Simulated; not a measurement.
U²⁺ (Z = 92, 90 electrons); electrons: [Rn] 5f4 (high spin). The calculation used the in-house radial solver at this level: scalar-relativistic Kohn-Sham, r2SCAN, spin-polarised, spherical densities, finite nucleus.

```
Z 92
configuration [Rn] 5f4
relativity scalar-relativistic
functional r2scan,r2scan
spin polarised
nucleus finite rms 5.8571 fm
c 137.035999084
```

Wanted: the electron density ρ(r) on a logarithmic scale.

The density falls from 2.6×10⁶ electrons/bohr³ at the inner end (r = 0.00055 bohr) to 0.001 at r = 3.81 bohr, a common measure of the size of an atom or ion. The steps in the slope mark the shells; the radial density has its minima at 0.017, 0.075 and 0.21 bohr.

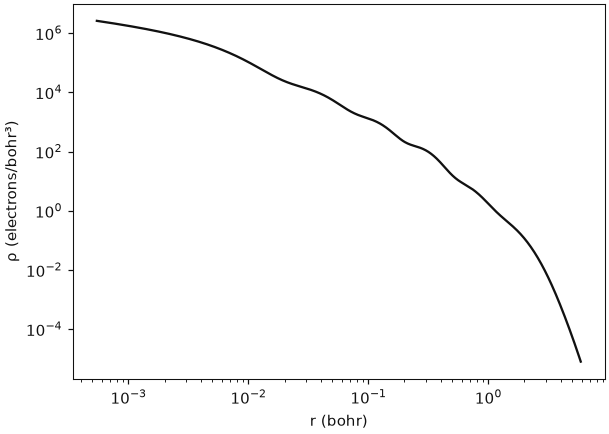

Time and hardware: the run behind this took 0.3 s of wall time on one thread (processor not recorded).
